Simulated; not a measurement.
# H_i in SiO₂ by PBEsol and r²SCAN

An H interstitial, placed behind an O atom, on its antibonding side (H_i) in SiO₂ (P4₂/mnm), in a supercell of 96 atoms, run with PBEsol and with r²SCAN, both on r²SCAN geometries, the first with 1 × 1 × 1 k-points, the second with 2 × 2 × 2 k-points. Chemical potentials are those of the pure elements in each functional. Each panel has its own valence edge at zero. The table lists the levels that lie inside the gap in both.

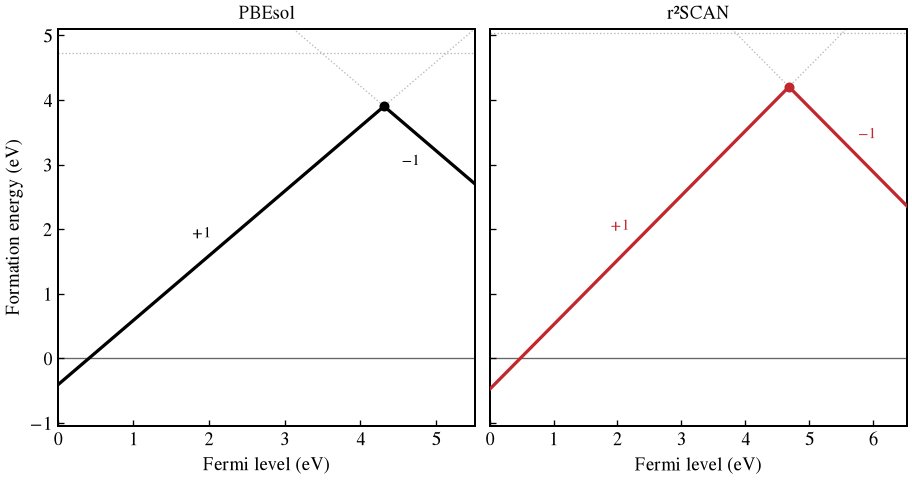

| level above the valence edge (eV) | PBEsol | r²SCAN |
| --- | --- | --- |
| ε(+1/−1) | 4.31 | 4.68 |
| gap | 5.52 | 6.53 |

The gap opens from 5.52 eV in PBEsol to 6.53 eV in r²SCAN. Through the gap the lowest state goes +1 → −1 in both. ε(+1/−1) moves up by 0.37 eV, counted from each one's valence edge. The k-points differ too, so differences of a tenth of an eV needn't come from the functional. Charge states from +1 to −1 were run. Only this site was run; in some charge states another one may be lower. Where a line runs below zero the crystal would take up the defect until the Fermi level has moved. Dotted lines continue the other charge states.

Unless a measurement is named, the values are calculated.

Measured cost of this study's runs, whether or not they are used above, all on 8 threads of Arm Neoverse V2, shared host:

| run | level | formula | atoms | charge | k-mesh | cutoff | runs | wall time |
| --- | --- | --- | --- | --- | --- | --- | --- | --- |
| cell relaxation | r2SCAN | SiO2 | 6 | 0 | 7×7×10 | 500 eV | 1 | 9.3 s |
| DFPT phonons | PBEsol | SiO2 | 6 | 0 | 6×6×9 | 420 eV | 1 | 26 s |
| SCF | r2SCAN | SiO2 | 6 to 96 | 0 | 1×1×1 to 7×7×10 | 500 eV | 3 | 1.5 to 19 s each |
| relaxation of atoms | r2SCAN | SiO2; Si32HO64 | 48 to 97 | -1 to +1 | 1×1×1 to 1×1×2 | 500 eV | 5 | 12 s to 5.8 min each |
| relaxation of atoms | r2SCAN, spin-polarised | Si32HO64 | 97 | 0 | 1×1×1 | 500 eV | 1 | 11 min |
| SCF and bands | r2SCAN | SiO2 | 6 | 0 | 7×7×10 | 500 eV | 2 | 2.4 to 2.5 s each |
| SCF, from a saved state | r2SCAN | Si32HO64 | 97 | -1 to +1 | 2×2×2 | 500 eV | 2 | 82 to 86 s each |
| SCF, from a saved state | r2SCAN, spin-polarised | Si32HO64 | 97 | 0 | 2×2×2 | 500 eV | 2 | 3.3 to 3.7 min each |
| SCF and fields at the nuclei, from a saved state | r2SCAN, spin-polarised | Si32HO64 | 97 | 0 | 2×2×2 | 500 eV | 1 | 3.3 min |
| place-levels (post-processing) | r2SCAN | Si32HO64 | 97 | 0 | – | – | 1 | 0.38 s |
| SCF | PBEsol | Si32HO64; SiO2 | 12 to 97 | -1 to +1 | 1×1×1 to 2×2×2 | 420 eV | 3 | 0.7 to 17 s each |
| SCF and fields at the nuclei | PBEsol, spin-polarised | Si32HO64 | 97 | 0 | 1×1×1 | 420 eV | 1 | 37 s |
| SCF and bands | PBEsol | SiO2 | 6 | 0 | 7×7×10 | 420 eV | 1 | 1.4 s |
| place-levels (post-processing) | PBEsol | Si32HO64 | 97 | 0 | – | – | 1 | 0.2 s |

Each time is that of one step. Some steps read the files of earlier runs, which need not all be listed here.
